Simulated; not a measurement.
ClFH₃NOSi

Input file:

```
basis:
  gaussian: {orbitals: def2-TZVPD}
crystal:
  periodic: [false, false, false]
  atoms:
    - symbol: Cl
      position_ang: [-3.558302, 0.221173, 0.147707]
    - symbol: F
      position_ang: [-2.589813, 2.615826, -1.217995]
    - symbol: N
      position_ang: [-1.409273, 2.155483, 1.093024]
    - symbol: O
      position_ang: [-0.650973, 0.609504, -1.123311]
    - symbol: Si
      position_ang: [-1.922078, 1.273382, -0.587063]
    - symbol: H
      position_ang: [-1.859728, 1.728188, 1.907518]
    - symbol: H
      position_ang: [-1.629582, 3.156118, 1.081551]
    - symbol: H
      position_ang: [-0.394199, 2.034675, 1.170314]
magnetization: {spin_polarized: false, initial_magnetization: 0}
hamiltonian: {xc: pbe0}
output: {forces: true, orbitals: {seedname: orbitals}}
```

Launched as:

```sh
dft run input.yaml --threads 1 --pin off --max-ram 2610MiB --events-out events.jsonl --progress --plain --runs-dir runs
```

Geometry: B3LYP-D3(BJ)/def2-SVP.

Level of theory: isolated molecule in a Gaussian basis; Kohn-Sham density functional theory, functional PBE0.

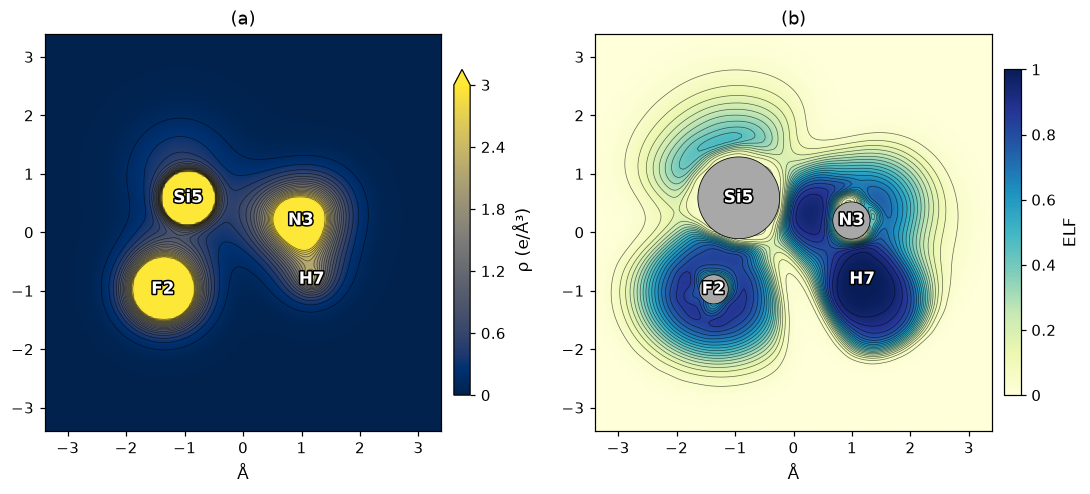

Figure 1. (a) electron density; (b) ELF on the plane of atoms Si5, N3 and H7. Grey discs cover the atomic cores in the ELF map.

Q: Interpret the plot.

A: The plane passes through F, N, Si and H nuclei.
Si–F (1.63 Å): ρ at the midpoint is about 1.1 e/Å³; the ELF peaks at about 0.85 in the valence shell of F, 0.6 Å from its nucleus, and is about 0.55 at the midpoint.
Si–N (1.97 Å): the density is about 0.7 e/Å³ at the midpoint; the ELF peaks at about 0.95 between the atoms; a polar covalent bond.
N–H (1.02 Å): the density is about 2.9 e/Å³ at the midpoint; the ELF climbs to about 1 towards the hydrogen, as it does in any bond to H; an ordinary covalent bond to hydrogen.
The ELF also peaks beside F2, away from the bonds: lone-pair regions.

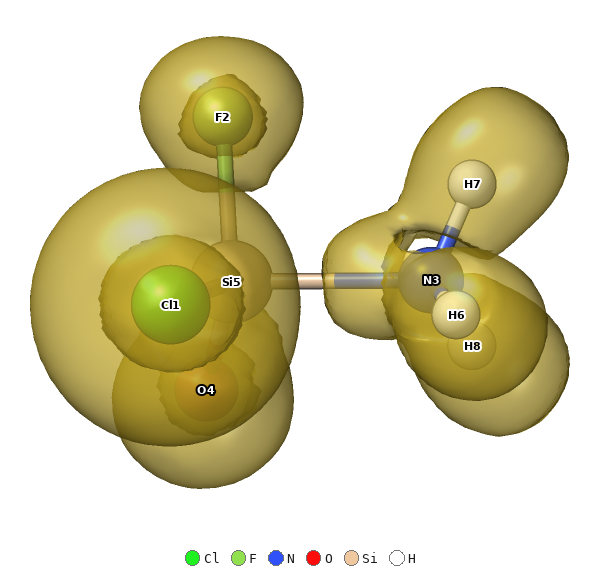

Figure 2. Isosurface of the ELF at 0.75 (yellow), seen from one side. Core shells and regions of very low density are left out.

Q: Where are the electrons localised?

A: The ELF exceeds this value in one region on Cl in which the atom's valence shell and bonds are merged, one region wrapped around F (its lone pairs, merged into a ring or cap), one region wrapped around O (its lone pairs, merged into a ring or cap) and one joined region spread over several atoms (H, N), in which their bonds and any lone pairs are merged. Along the contacts the grid gives the following. Si–O (1.53 Å): the ELF peaks at about 0.80 between the atoms; a short, strongly polar bond.

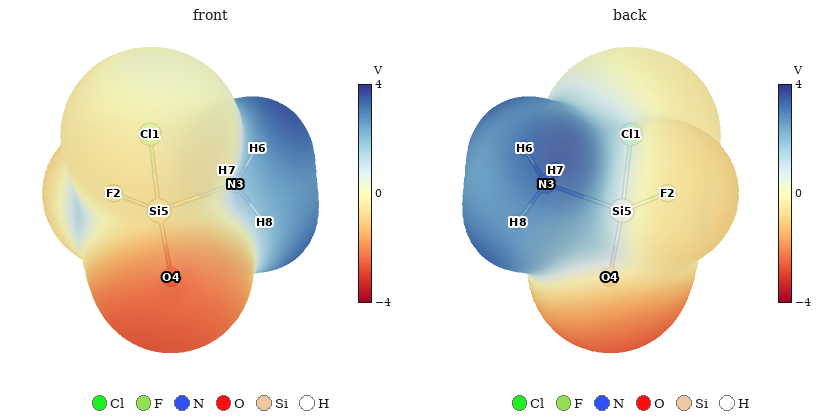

Figure 3. The molecular electrostatic potential painted on the density surface at 0.002 e/bohr³, seen from the front and from behind; red is negative and blue positive.

Q: Describe the electrostatic potential map.

A: The most negative region (about −2.6 V) lies over O4, the most positive (about +3.5 V) over H6 and H7. O4 is a likely acceptor of a hydrogen bond.

Q: What dipole moment does the calculation give?

A: Its dipole moment is 7.13 D.

Cost: the run behind this (8 atoms in its input) took 15 s on one thread of Intel Xeon Platinum 8259CL (Skylake/Cascade Lake). The host was shared with other jobs. The program was a development build.
